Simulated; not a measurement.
# Gap against strain: armchair WS2 nanoribbon (N = 6, bare edges)

**Method.** Plane waves with PAW datasets, PBE, Fermi-Dirac smearing of 0.05 eV, no spin-orbit coupling. The period is scaled from its relaxed value of 5.455 Å and the atoms relax, within the symmetry of the start, at each strain ε (in %); gaps, in eV, are read on a band path.

| period (Å) | energy (eV a cell) | place of the conduction minimum (Γ = 0, Z = 1) | ε | gap |
| --- | --- | --- | --- | --- |
| 5.237 | +0.275 | 0.00 | −4 | 0.273 |
| 5.455 | 0.000 | 0.00 | 0 | 0.3409 |
| 5.565 | +0.063 | 0.00 | 2 | 0.371 |
| 5.674 | +0.245 | 0.00 | 4 | 0.388 |
| 5.783 | +0.530 | 0.00 | 6 | 0.378 |

One run is withheld: period (Å) = 5.346, with ε = −2. Fit a straight line gap = a + b × ε to the 5 rows shown and predict it.

**Fit.** The means are 1.6 for ε and 0.3502 for gap. The sum of products of deviations is 0.6685 and the sum of squares in ε is 59.2, so b = 0.6685 / 59.2 = 0.01129 and a = 0.3502 − (0.01129) × 1.6 = 0.3321. The residuals' standard deviation, with 3 degrees of freedom, is σ = 0.019.

**Prediction.** gap = 0.3321 + (0.01129) × −2 = 0.3095. The run gave 0.306, so the prediction less the run is +0.0035. The standard error of a prediction there, σ√(1 + 1/5 + (−2 − 1.6)²/59.2), is 0.023, and the miss is 0.15 times that, for a point between the fitted rows. With so few rows σ is itself uncertain.

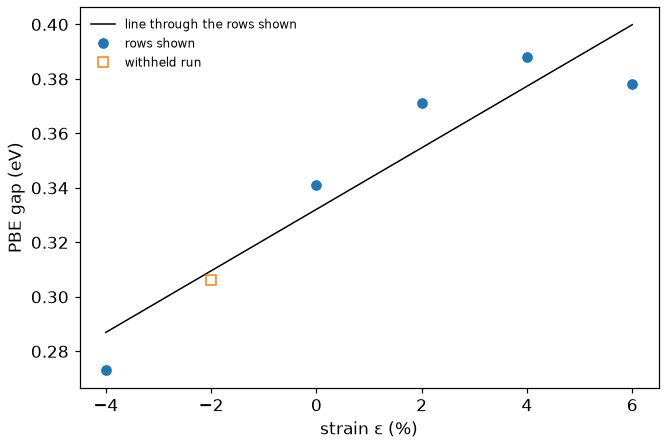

The fitted line, the rows shown and the withheld run.

The gap does not move one way: it turns somewhere between ε = 2 and 6 %, and the true extreme can lie between the rows, beyond the values shown.

Caveats: Kohn-Sham gaps of a wire among periodic images, which in a check on one flat ribbon (7 Å apart) lowered the gap by 0.2 eV and flattened the slope; the slope b × 100 is a mean deformation potential of the gap, in eV per unit strain. Between neighbouring runs it lies between −0.5 and 1.7 eV, so a bend, a kink or scatter between runs makes one line a rough account. The unstrained row comes from a denser mesh than the others, which shifts its energy a little. Series of this kind are told only where this holds: a gap at every strain (compound wires with polar facets were set aside first). 88 of 101 did.

Wall times in the study that this comes from, which may hold more runs than are used here (WS2, 18 atoms, cutoff 420 eV), all on 4 threads of Arm Neoverse V1, shared host:

| run | level | k-mesh | runs | wall time |
| --- | --- | --- | --- | --- |
| cell relaxation | PBE, spin-polarised | 1×1×15 | 1 | 7.1 min |
| SCF, bands and DOS | PBE | 1×1×15 | 1 | 2.8 min |
| relaxation of atoms and bands | PBE, spin-polarised | 1×1×12 | 2 | 7.5 to 7.9 min each |
| relaxation of atoms and bands | PBE, spin-polarised | 1×1×11 | 3 | 7.6 to 8.9 min each |
